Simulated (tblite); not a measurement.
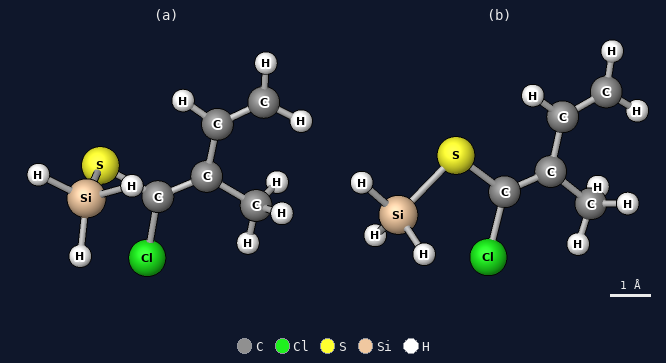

The structure of C5H9ClSSi before (left) and after (right) a relaxation, at one scale.

The picture is a ball-and-stick view, seen at a tilt.

Computed with tblite 0.8.0, GFN2-xTB geometry optimisation, gas phase. 

### Describe what moved and what it gained.

After 150 geometry steps the energy has fallen by 5.38 kcal/mol. The largest move after the best rigid fit is that of an H atom, 2.04 Å. Largest moves by element: H 2.04 Å, S 1.37 Å, Cl 1.35 Å, C 0.95 Å, Si 0.71 Å. Some distances before and after: Cl–Si 3.867 → 3.025 Å, H–Si 1.484 → 1.455 Å, C–C 1.529 → 1.501 Å, C–C 1.477 → 1.451 Å. Bond angles that change, for instance: S–Si–H 109.2° → 99.5°, C–C–C 113.6° → 118.0°, H–Si–H 110.1° → 114.5°. Among other motions, groups turn about C–S by about 80°. The run took 2.6 s on 1 thread of Arm Neoverse N1 (shared host).
